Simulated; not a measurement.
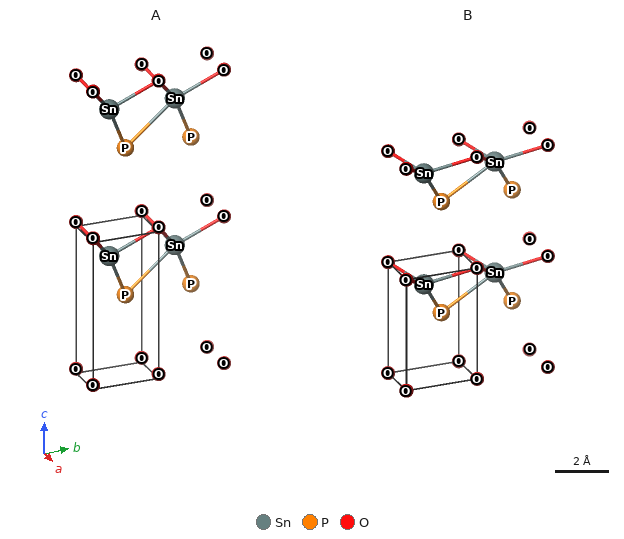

Two geometries of a crystal of SnPO (a generated structure, set up in P3m1) (coarse preliminary run), drawn at one scale. One is the start of a relaxation, the other its converged end. A ball-and-stick model of the cell of the calculation, repeated 1 × 2 × 2 with one cell outlined, seen slightly off an axis.

The calculation used DFT PBE+D3(BJ), scalar-relativistic, plane waves, PAW. (plane-wave cutoff 420 eV; k-point mesh 6 × 6 × 4; occupations gaussian; smearing width 0.1 eV; no spin polarisation; cell and atoms relaxed; force threshold 0.04 eV/Å; at most 70 steps)

Which one is relaxed?

Answer. Structure A is the relaxed one. After 11 accepted moves (15 points after the start) the energy has fallen by 1.109 eV per cell of the calculation. The largest force component goes from 2.3 to 0.0083 eV/Å. The pressure goes from 14.14 to 0.03 GPa. The line search rejected the trial step at point 5 of the run. At 3 points the geometry stayed and the basis and grid were re-selected for the new cell (energy shift of 0.106 eV per cell of the calculation at most each time). The largest move relative to the cell is that of the O atom, 0.17 Å along +c. By element the largest moves are O 0.17 Å, Sn 0.13 Å, P 0.03 Å. The volume changes by +13.5 %, with a = b 3.557 → 3.295 Å (−7.4 %), c 4.274 → 5.653 Å (+32.3 %). Some distances before and after: P–Sn 2.523 → 2.644 Å, O–Sn 2.127 → 2.165 Å. Bond angles that change, for instance: P–Sn–O 76.0° → 90.9°, O–Sn–O 113.5° → 99.1°, Sn–O–Sn 113.5° → 99.1°. The space group stays P3m1 (No. 156).

Cost: the PBE+D3(BJ) cell relaxation behind this (3 atoms in its input) took 37 s (wall time) on one thread of Arm Neoverse V2, with a peak memory of 0.34 GiB. Command: `dft run input.yaml --threads 1 --pin off --max-ram 2048MiB --backend cpu --events-out ev --progress --plain --runs-dir out`. The host was shared with other jobs. The program was a development build.
